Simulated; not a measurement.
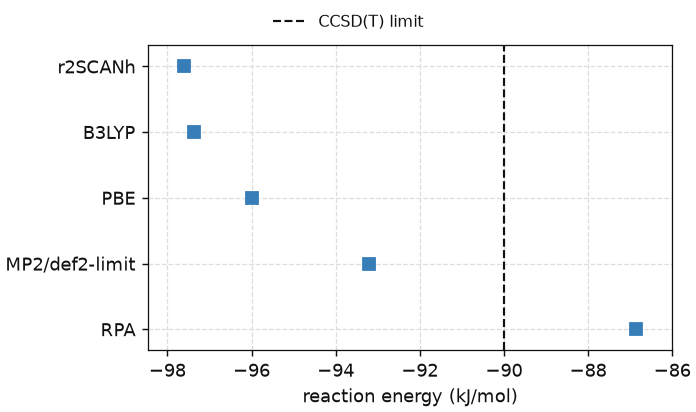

Electronic reaction energy of CH₇BOSSi (OBCS[SiH3]) + HCl (Cl) → BH₂OCl (OBCl) + CH₆SSi (CS[SiH3]) (SMILES in brackets) at several levels (functionals in def2-TZVPP unless a basis is named), isolated molecules at PBE0-D4 triple-zeta geometries, minima by their frequencies, no zero-point or thermal terms. The line is frozen-core CCSD(T) at the basis limit (MP2 extrapolated from triple and quadruple zeta, plus CCSD(T) less MP2 in a smaller set). RPA holds a correlation term that converges slowly with the basis, so part of the distance to the limit is basis error.

> What do zero-point energy and temperature add?

Zero-point change 9.8 kJ/mol; at 298.15 K and 1 bar the CCSD(T) limit plus thermal terms gives an enthalpy of reaction of −83.3 and a free energy of −86.6 kJ/mol (harmonic PBE0-D4 modes, ideal gas).

> Give the values.

```tsv
level	kJ/mol	less CCSD(T) limit
r2SCANh	−97.6	−7.6
B3LYP	−97.4	−7.4
PBE	−96.0	−6.0
MP2/def2-limit	−93.2	−3.2
RPA	−86.9	3.1
CCSD(T) limit	−90.0	0.0
```

Note: one conformer of each flexible molecule.
